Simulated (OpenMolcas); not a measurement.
**CH$_{3}$Al: geometry relaxation (part 1 of 4)**

The run: geometry relaxation of CH$_{3}$Al, SMILES C[Al]. Method and program: CASSCF/ANO-L-VDZP (OpenMolcas 26.06).

The geometry comes from this level: PBE0-D4/def2-TZVP.

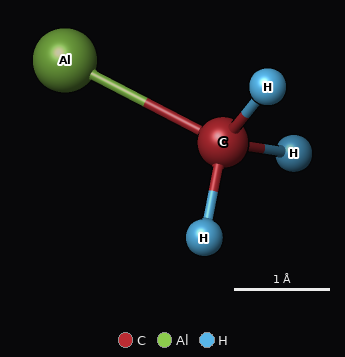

**Figure 1.** The starting structure (ball-and-stick view, seen at a tilt). Sticks mark near contacts. Bond lengths as drawn: Al–C 1.99 Å and C–H 1.10 Å.

Summary:

| quantity | value |
| --- | --- |
| outcome | converged |
| total energy | −281.537836 hartree |
| CASSCF energy | −281.537836 hartree |
| basis functions | 47 |
| hardware | 1 thread of Intel Xeon @ 2.50GHz (Skylake/Cascade Lake), 176 GiB of memory available, shared host |
| wall time | 92 s |
| peak memory | 0.39 GiB |

The input:
```
&GATEWAY
  XBAS
  C.ANO-L-VDZP
  Al.ANO-L-VDZP
  H.ANO-L-VDZP
  End of Basis
  ZMAT
  C1
  Al2 1 1.988132
  H3 1 1.09803 2 111.78686
  H4 1 1.098035 3 107.05989 2 -122.7344
  H5 1 1.098033 3 107.06034 4 -114.53073
  End of ZMAT
>>> COPY $CurrDir/step2.RasOrb $Project.RasOrb
>>> EXPORT MOLCAS_MAXITER=40
>>> Do While

&SEWARD

&RASSCF
  FileOrb=$Project.RasOrb
  Spin=1
  Nactel=2 0 0
  Inactive=10
  Ras2=2
  OrbListing=Nothing
  OrbAppear=Compact

&SLAPAF
>>> EndDo
```

Launch command:
```bash
export MOLCAS_MEM=1860
pymolcas step14.input > step14.log
```

Output:
```
--- Start Module: gateway ---

                                              &GATEWAY

                       available to each process: 1.9 GB of memory, 1 thread

++    Symmetry information:
      ---------------------

                    Character Table for C1

                             E
                    a        1  x, y, xy, Rz, z, xz, Ry, yz, Rx, I
--

++    Basis set information:
      ----------------------

      Basis set label: C.ANO-L...3S2P1D.

      Electronic valence basis set:
      ------------------
      Associated Effective Charge   6.000000 au
      Associated Actual Charge      6.000000 au
      Nuclear Model: Point charge

      Shell  nPrim  nBasis  Cartesian Spherical Contaminant
         s      14       3        X
         p       9       2        X
         d       4       1                 X

      Basis set label: AL.ANO-L...4S3P1D.

      Electronic valence basis set:
      ------------------
      Associated Effective Charge  13.000000 au
      Associated Actual Charge     13.000000 au
      Nuclear Model: Point charge

      Shell  nPrim  nBasis  Cartesian Spherical Contaminant
         s      17       4        X
         p      12       3        X
         d       5       1                 X

      Basis set label: H.ANO-L...2S1P.

      Electronic valence basis set:
      ------------------
      Associated Effective Charge   1.000000 au
      Associated Actual Charge      1.000000 au
      Nuclear Model: Point charge

      Shell  nPrim  nBasis  Cartesian Spherical Contaminant
         s       8       2        X
         p       4       1        X
--

++    Molecular structure info:
      -------------------------

                    ************************************************
                    **** Cartesian Coordinates / bohr, angstrom ****
                    ************************************************

     Center  Label                x              y              z                     x              y              z
        1      C1               0.000000       0.000000       0.000000              0.000000       0.000000       0.000000
        2      AL2              0.000000       0.000000       3.757025              0.000000       0.000000       1.988132
        3      H3               1.926762       0.000000      -0.770137              1.019599       0.000000      -0.407539
        4      H4              -0.963385      -1.668647      -0.770111             -0.509801      -0.883010      -0.407525
        5      H5              -0.963402       1.668631      -0.770114             -0.509810       0.883002      -0.407527

                    ***************************************
                    *    InterNuclear Distances / bohr    *
                    ***************************************

               1 C1            2 AL2           3 H3            4 H4            5 H5
    1 C1       0.000000
    2 AL2      3.757025        0.000000
    3 H3       2.074976        4.920123        0.000000
    4 H4       2.074985        4.920107        3.337265        0.000000
    5 H5       2.074982        4.920108        3.337271        3.337278        0.000000

                    *******************************************
                    *    InterNuclear Distances / angstrom    *
                    *******************************************

               1 C1            2 AL2           3 H3            4 H4            5 H5
    1 C1       0.000000
    2 AL2      1.988132        0.000000
    3 H3       1.098030        2.603617        0.000000
    4 H4       1.098035        2.603609        1.766004        0.000000
    5 H5       1.098033        2.603609        1.766008        1.766012        0.000000

                    **************************************
                    *    Valence Bond Angles / degree    *
                    **************************************
                          Atom centers                 Phi
                      3 H3       1 C1       4 H4       107.06
                      3 H3       1 C1       5 H5       107.06
                      4 H4       1 C1       5 H5       107.06
--

            Nuclear Potential Energy             38.26147140 au

--- Stop Module: gateway /rc=_RC_ALL_IS_WELL_ ---

>>> COPY step2.RasOrb step14.RasOrb

>>> EXPORT MOLCAS_MAXITER = 40

--- Start Module: seward ---

                                              &SEWARD

                       available to each process: 1.9 GB of memory, 1 thread

               SEWARD will generate:
                  Multipole Moment integrals up to order  2
                  Kinetic Energy integrals
                  Nuclear Attraction integrals (point charge)
                  One-Electron Hamiltonian integrals
                  Velocity integrals
                  Orbital angular momentum around ( -0.0000  -0.0000   2.3579 )
                  Velocity quadrupole around ( -0.0000  -0.0000   2.3579 )
                  Two-Electron Repulsion integrals

                   Integrals are discarded if absolute value <: 1.00E-14
                   Integral cutoff threshold is set to       <: 1.00E-16

            Nuclear Potential Energy             38.26147140 au

      Basis set specifications :
      Symmetry species         a
      Basis functions           47

--- Stop Module: seward /rc=_RC_ALL_IS_WELL_ ---
--- Module seward spent 3 seconds ---

--- Start Module: rasscf ---

                                              &RASSCF

                       available to each process: 1.9 GB of memory, 1 thread

      Header of the ONEINT file:
      --------------------------

      OrdInt status: non-squared

      Cartesian coordinates in angstrom:
      -----------------------------------------------------
      No.  Label        X            Y            Z
      -----------------------------------------------------
       1   C1         0.00000000   0.00000000   0.00000000
       2   AL2        0.00000000   0.00000000   1.98813200
       3   H3         1.01959878   0.00000000  -0.40753920
       4   H4        -0.50980136  -0.88301001  -0.40752516
       5   H5        -0.50981027   0.88300162  -0.40752681
      -----------------------------------------------------
      Nuclear repulsion energy =   38.26147140

++    Wave function specifications:
      -----------------------------

      Number of closed shell electrons          20
      Number of electrons in active shells       2
      Max number of holes in RAS1 space          0
      Max nr of electrons in RAS3 space          0
      Number of inactive orbitals               10
      Number of active orbitals                  2
      Number of secondary orbitals              35
      Spin quantum number                      0.0
      State symmetry                             1
--

++    Orbital specifications:
      -----------------------

      Symmetry species                           1
                                                 a
      Frozen orbitals                            0
      Inactive orbitals                         10
      Active orbitals                            2
      RAS1 orbitals                              0
      RAS2 orbitals                              2
      RAS3 orbitals                              0
      Secondary orbitals                        35
      Deleted orbitals                           0
      Number of basis functions                 47
--

++    CI expansion specifications:
      ----------------------------

      Number of CSFs                             3
      Number of spin combinations                3
      Number of determinants                     4
      Number of root(s) required                 1
      Root chosen for geometry opt.              1
      CI root used                               1

      highest root included in the CI            1
      max. size of the explicit Hamiltonian      3
--

++    Optimization specifications:
      ----------------------------

      RASSCF algorithm: Conventional
      Maximum number of macro iterations       200
      Maximum number of SX iterations          100
      Threshold for RASSCF energy            1.000E-08
      Threshold for max MO rotation          1.000E-01
      Threshold for max BLB element          1.000E-04
      Level shift parameter                  5.000E-01
      Make Quasi-Newton update
--

      The MO-coefficients are taken from the file:
      step14.RasOrb
      Title: RASSCF average (pseudo-natural) orbitals

      Total molecular charge    0.00

      ************************************************************************************************************************
      *                                            Wave function control section                                             *
      ************************************************************************************************************************

                                         RASSCF iterations: Energy and convergence statistics
                                         ----------------------------------------------------

          iter iter root      energy       change     param      element    value   shift minimum  type update hh:mm:ss
 Nr of preliminary CI iterations:   1
        1   1   26    1  -281.51894753    0.00E+00  -2.60E-02    7  29 1 -2.83E-02*  0.21   0.00    SX    NO    0:00:00
        2   1   22    1  -281.52500008   -6.05E-03* -2.60E-02   12  18 1  1.18E-02*  0.20   0.00    SX    NO    0:00:00
        3   1   20    1  -281.52732968   -2.33E-03* -2.80E-02   11  19 1 -7.67E-03*  0.21   0.00    SX    NO    0:00:00
        4   1   19    1  -281.52913838   -1.81E-03* -2.85E-02   10  11 1  6.78E-03*  0.21   0.00    SX    NO    0:00:00
        5   1   18    1  -281.53081934   -1.68E-03* -2.14E-01*  10  11 1  6.90E-03*  0.21   2.50    QN   YES    0:00:00
        6   1   19    1  -281.53681282   -5.99E-03* -3.06E-02   12  19 1 -8.96E-03*  0.20   0.86    QN   YES    0:00:00
        7   1   17    1  -281.53731047   -4.98E-04*  1.03E-02   12  19 1 -4.14E-03*  0.20   1.23    QN   YES    0:00:00
        8   1   16    1  -281.53750071   -1.90E-04*  1.05E-02   12  19 1 -1.47E-03*  0.20   2.05    LS   YES    0:00:00
        9   1   17    1  -281.53756844   -6.77E-05* -8.26E-03   12  18 1  1.50E-03*  0.20   1.04    QN   YES    0:00:00
       10   1   15    1  -281.53760903   -4.06E-05* -7.22E-03   12  18 1  8.68E-04*  0.20   1.90    LS   YES    0:00:00
       11   1   15    1  -281.53762082   -1.18E-05* -3.46E-03   11  22 1  5.50E-04*  0.20   1.04    QN   YES    0:00:00
       12   1   14    1  -281.53763496   -1.41E-05* -5.09E-03   11  22 1  3.96E-04*  0.20   2.50    LS   YES    0:00:00
       13   1   14    1  -281.53764476   -9.80E-06*  2.03E-03   10  30 1  7.57E-04*  0.20   1.24    QN   YES    0:00:00
       14   1   13    1  -281.53764762   -2.86E-06*  1.55E-03   10  30 1  3.84E-04*  0.20   1.77    LS   YES    0:00:00
       15   1   13    1  -281.53764828   -6.62E-07* -9.10E-04   10  14 1  1.95E-04*  0.20   1.00    QN   YES    0:00:00
       16   1   12    1  -281.53764898   -6.97E-07* -6.29E-04   12  23 1  8.00E-05   0.20   1.69    LS   YES    0:00:00
       17   1   12    1  -281.53764912   -1.42E-07* -2.45E-04   12  18 1  8.55E-05   0.20   1.01    QN   YES    0:00:00
       18   1   10    1  -281.53764926   -1.42E-07* -3.40E-04   10  30 1 -7.92E-05   0.20   2.39    LS   YES    0:00:00
       19   1   10    1  -281.53764933   -7.22E-08*  2.08E-04   10  30 1 -1.10E-04*  0.20   1.00    QN   YES    0:00:00
       20   1   10    1  -281.53764940   -6.65E-08*  2.40E-04   11  23 1  4.10E-05   0.20   1.78    QN   YES    0:00:00
       21   1    9    1  -281.53764944   -4.57E-08*  1.85E-04   10  30 1  3.87E-05   0.20   1.42    QN   YES    0:00:00
       22   1    9    1  -281.53764946   -1.82E-08* -2.26E-04   10  30 1  2.89E-05   0.20   1.83    QN   YES    0:00:00
       23   1    9    1  -281.53764948   -1.63E-08* -1.86E-04   10  14 1  2.06E-05   0.20   1.64    QN   YES    0:00:00
       24   1    8    1  -281.53764949   -1.08E-08*  1.17E-04   10  23 1  1.43E-05   0.20   1.60    QN   YES    0:00:00
       25   1    8    1  -281.53764950   -6.01E-09   5.51E-05   10  30 1 -1.15E-05   0.20   1.49    QN   YES    0:00:00
      Convergence after 25 iterations
       26   1    8    1  -281.53764950   -2.79E-09   5.51E-05   10  28 1 -5.63E-06   0.20   1.49    QN   YES    0:00:00

      ************************************************************************************************************************
                                                      Wave function printout:
                       occupation of active orbitals, and spin coupling of open shells (u,d: Spin up or down)
      ************************************************************************************************************************

      Note: transformation to natural orbitals
      has been made, which may change the order of the CSFs.

      printout of CI-coefficients larger than  0.05 for root  1
      energy=    -281.537649
      conf/sym  11     Coeff  Weight
             1  20  -0.21366 0.04565
             3  02   0.97691 0.95435

      Natural orbitals and occupation numbers for root  1
      sym 1:   0.091303   1.908697

      ************************************************************************************************************************
      *                                                    Final results                                                     *
      ************************************************************************************************************************

++    Final optimization conditions:
      ------------------------------

      Average CI energy                            -281.53764950
      RASSCF energy for state  1                   -281.53764950
      Super-CI energy                                -0.00000000
      RASSCF energy change                           -0.00000000
      Max change in MO coefficients               6.999E-05
      Max non-diagonal density matrix element     5.509E-05
      Maximum BLB matrix element                 -5.627E-06
      (orbital pair  10,  28 in symmetry   1)
      Norm of electronic gradient            1.937E-05
--

      Final state energy(ies):
      ------------------------

::    RASSCF root number  1 Total energy:   -281.53764950
      Von Neumann Entropy (Root   1) =  0.26763

      Mulliken population analysis for root number:  1
      -----------------------------------------------

++    Molecular charges:
      ------------------

      Mulliken charges per centre
      ---------------------------

                C1      AL2     H3      H4      H5
      Total    6.2382 12.8388  0.9767  0.9708  0.9755

      N-E     -0.2382  0.1612  0.0233  0.0292  0.0245

      Total electronic charge=   22.000000

      Total            charge=   -0.000000
--

      Expectation values of various properties for root number:  1
      -----------------------------------------------------------

++    Molecular properties:
      ---------------------

      Charge (e):
                      =   -0.0000
      Dipole Moment (debye):
      Origin of the operator (angstrom)=   -0.0000   -0.0000    1.2477
                   X= -1.9014E-03               Y= -2.3061E-03               Z= -6.3771E-01           Total=  6.3771E-01
      Quadrupole Moment (debye*angstrom):
      Origin of the operator (angstrom)=   -0.0000   -0.0000    1.2477
                  XX= -1.9332E+01              XY= -4.4375E-01              XZ= -2.7445E-03              YY= -2.0086E+01
                  YZ= -3.0349E-03              ZZ= -2.6793E+01
      In traceless form (debye*angstrom)
                  XX=  4.1079E+00              XY= -6.6562E-01              XZ= -4.1167E-03              YY=  2.9762E+00
                  YZ= -4.5524E-03              ZZ= -7.0841E+00
--

      LoProp population analysis for root number:  1
      -----------------------------------------------

++    LoProp analysis:
      ----------------

++    Static properties:
      ------------------

      LoProp Charges per center

                   C1       AL2      H3       H4       H5
      Nuclear      6.0000  13.0000   1.0000   1.0000   1.0000
      Electronic  -6.8085 -12.5486  -0.8805  -0.8817  -0.8807

      Total       -0.8085   0.4514   0.1195   0.1183   0.1193
--

      Natural Bond Order analysis for root number:  1

++    Natural Bond Order analysis
      ---------------------------
      Based on LoProp computed density
      -------------------------------------------------------------------------------------
      Atom A       Atom B       Bond Order
      -------------------------------------------------------------------------------------
      NBO located      0.997 non-bonded electrons on atom C1
      NBO located      0.997 non-bonded electrons on atom AL2
      NBO located      1.000 non-bonded electrons on atom AL2
      NBO located      1.000 non-bonded electrons on atom AL2
      NBO located      1.000 non-bonded electrons on atom AL2
      NBO located      1.000 non-bonded electrons on atom AL2
      The remaining    6.520 electrons are to be considered as diffuse
--

--
```
